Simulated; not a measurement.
CH6BF2N: several calculations on one system

### Relaxation

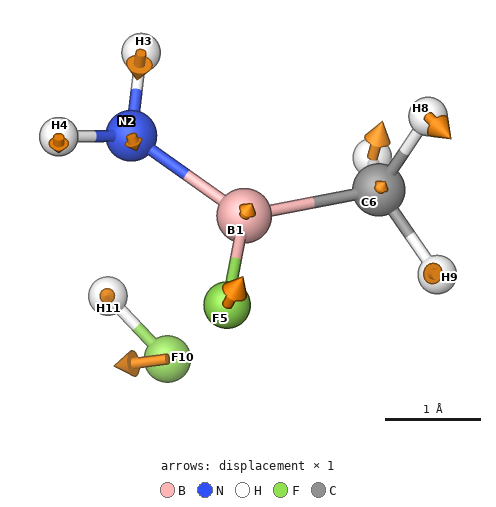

This is a relaxation of CH$_{6}$BF$_{2}$N. The starting structure is drawn; orange arrows show the displacements, at their true length. The two geometries are superimposed by the best rigid fit.

Style: ball-and-stick. Shown at a tilt.

The run was meant to prepare an end point of a later path (reaction) calculation, from a guessed geometry; whether the relaxed structure still is that end point isn't judged here.

The calculation used RHF/6-31G* in the program. (no spin polarisation; force threshold 0.03 eV/Å; at most 50 steps)

Question: Which element moves most?

Answer: Fluorine: up to 0.65 Å, against 0.47 Å for hydrogen.

Question: Describe the change and its energy.

Answer: The largest move after the best rigid fit is that of an F atom, 0.65 Å. By element the largest moves are F 0.65 Å, H 0.47 Å, B 0.20 Å, N 0.20 Å, C 0.14 Å. Among the contacts that change: B–N 1.485 → 1.418 Å, C–H 1.084 → 1.088 Å. Among other motions, groups turn about B–C by about 35°. Over 17 accepted moves (19 points after the start) the energy falls by 0.203 eV. Largest force component: 2 eV/Å at the start, 0.029 eV/Å at the end. The line search rejected the trial steps at points 4, 15 of the run, counted from 0. The forces were under the threshold at step 12 (counted from 0), but the run went on from there.

Limits of the set-up: the start holds two separate molecules, 2.3 Å apart at their closest, whose relative position is a soft coordinate and is computed without a dispersion correction; Hartree-Fock leaves out electron correlation.

### Relaxation

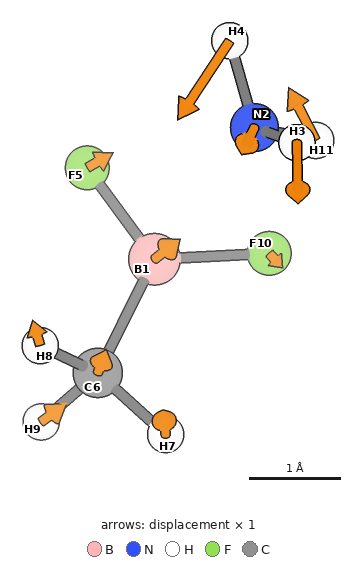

This is a relaxation of CH₆BF₂N. The starting structure is drawn; orange arrows show the displacements, at their true length. The two geometries are superimposed by the best rigid fit.

Style: ball-and-stick. Shown from a free direction.

The run was meant to prepare an end point of a later path (reaction) calculation, from a guessed geometry; whether the relaxed structure still is that end point isn't judged here.

Computed with an electronic-structure code, RHF/6-31G*. Set-up: no spin polarisation; force threshold 0.03 eV/Å; at most 50 steps.

**Which element moves most?**

Hydrogen: up to 1.08 Å, against 0.57 Å for nitrogen.

**Describe the change and its energy.**

H4 moves most after the best rigid fit: 1.08 Å. Largest moves by element: H 1.08 Å, N 0.57 Å, B 0.47 Å, C 0.37 Å, F 0.35 Å. Some distances before and after: B1–N2 2.746 → 1.729 Å, B1–F10 1.323 → 1.371 Å, B1–C6 1.568 → 1.600 Å, N2–H11 1.025 → 1.006 Å. New bonds form, among them: B1–N2 (2.75 → 1.73 Å). Among the angles between lasting bonds that change: C6–B1–F10 122.9° → 115.9°, F5–B1–C6 121.5° → 115.9°, F5–B1–F10 115.3° → 112.5°. After 17 accepted moves (20 points after the start) the energy has fallen by 0.362 eV. The largest force component goes from 1 to 0.012 eV/Å. The line search rejected the trial steps at points 2, 9, 14 of the run, counted from 0. The forces were under the threshold at step 17 (counted from 0), but the run went on from there. The run took 27 s on 2 threads of Intel(R) Xeon(R) Platinum 8223CL CPU @ 3.00GHz (Skylake/Cascade Lake) (shared host), peak memory 0.18 GiB.

Limits of the set-up: Hartree-Fock leaves out electron correlation.

### Path

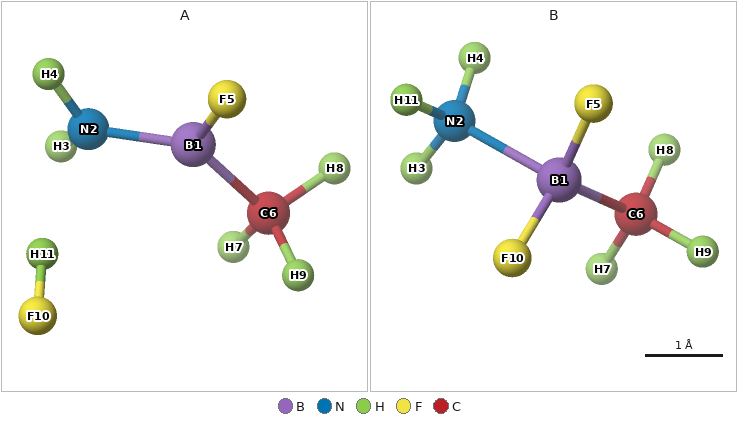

The two relaxed end points of a path for CH₆BF₂N. Style: ball-and-stick. Shown at a tilt.

Theory: RHF/6-31G*.

Settings: 9 movable images; climbing image; force threshold 0.05 eV/Å; iteration limit 60.

Start:
```xyz
11

B    -0.1457    0.3828    0.2276
N    -0.0530    0.0136    1.5934
H    -0.8691   -0.1976    2.1256
H     0.7039    0.3497    2.1517
F     0.9437    0.9240   -0.3114
C    -1.4224    0.1551   -0.6648
H    -2.2546   -0.2941   -0.1313
H    -1.7608    1.0994   -1.0871
H    -1.1769   -0.4902   -1.5057
F     0.7213   -2.6550    0.7937
H     0.5327   -1.8439    1.1864
```

End:
```xyz
11

B     0.0267   -0.5446   -0.0143
N     0.0412   -0.2352    1.6863
H    -0.7238   -0.6842    2.1580
H     0.0111    0.7481    1.8902
F     1.1758    0.0943   -0.4047
C    -1.3371    0.0392   -0.6149
H    -2.2218   -0.4314   -0.1884
H    -1.4332    1.1151   -0.4761
H    -1.3720   -0.1423   -1.6867
F     0.1534   -1.9100   -0.0312
H     0.8987   -0.6053    2.0598
```

### Predict the minimum-energy path and its barrier.

Forward barrier 21.9 kcal/mol, backward barrier 45.9 kcal/mol, with image 5 at the top; the reaction energy is −24.0 kcal/mol. Breaking: F10–H11 (0.92 → 1.12 at the top → 2.57 Å). Forming: B1–F10 (3.21 → 1.79 at the top → 1.37 Å), N2–H11 (1.99 → 1.30 at the top → 1.01 Å). The band is converged.

Energies of the converged images:

```json
{"image": "0", "path (Å)": "0.00", "E (kcal/mol)": "0.0"}
{"image": "1", "path (Å)": "0.38", "E (kcal/mol)": "0.1"}
{"image": "2", "path (Å)": "0.75", "E (kcal/mol)": "0.6"}
{"image": "3", "path (Å)": "1.13", "E (kcal/mol)": "2.7"}
{"image": "4", "path (Å)": "1.50", "E (kcal/mol)": "10.5"}
{"image": "5", "path (Å)": "1.88", "E (kcal/mol)": "21.9"}
{"image": "6", "path (Å)": "2.41", "E (kcal/mol)": "-11.1"}
{"image": "7", "path (Å)": "2.94", "E (kcal/mol)": "-22.7"}
{"image": "8", "path (Å)": "3.47", "E (kcal/mol)": "-23.1"}
{"image": "9", "path (Å)": "4.00", "E (kcal/mol)": "-23.7"}
{"image": "10", "path (Å)": "4.53", "E (kcal/mol)": "-24.0"}
```

The geometry at the top of the path:

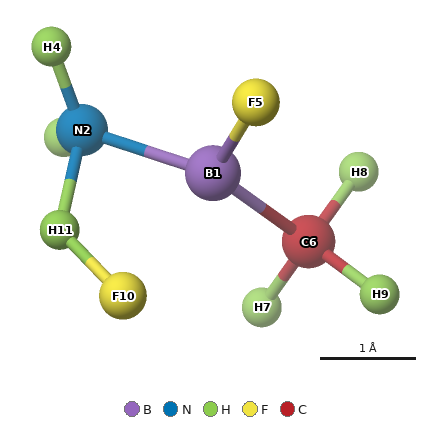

Limits of the set-up: Hartree-Fock leaves out electron correlation.

Cost: 2.3 min on 2 threads of Intel(R) Xeon(R) Platinum 8223CL CPU @ 3.00GHz (Skylake/Cascade Lake), with other jobs on the host, peak memory 0.19 GiB.
